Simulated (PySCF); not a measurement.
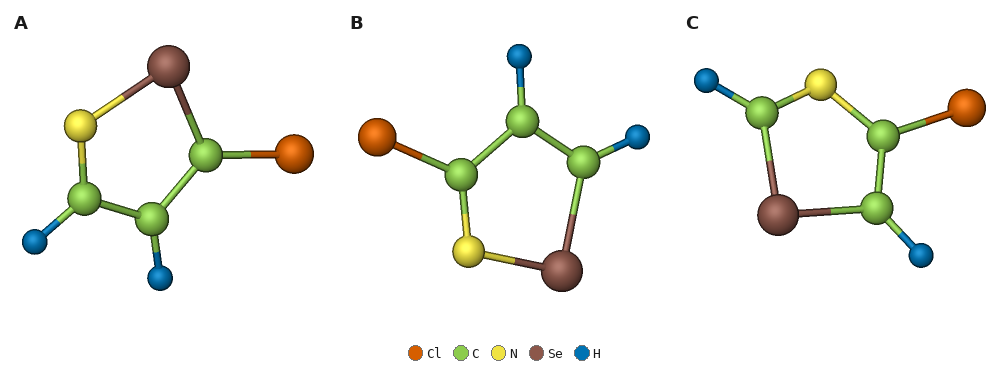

Simulated data, not a measurement (program: PySCF).

```xyz
8
charge 0, multiplicity 1
Cl    2.4239   -0.7779   -1.4275
C     0.9772   -0.1959   -0.7002
C     0.9414    0.9151    0.0968
Se   -0.7930    1.1978    0.6732
C    -1.1899   -0.3324   -0.3265
N    -0.1811   -0.8697   -0.9268
H     1.7763    1.5558    0.3706
H    -2.2077   -0.7259   -0.3857
```

Which picture belongs to the input above?

C. The file holds C3H2ClNSe, `Clc1c[se]cn1`.

Timing: 3 timed runs behind this (inputs of 8 atoms) took 28 s to 1.9 min of wall time each, on one thread (processor not recorded).
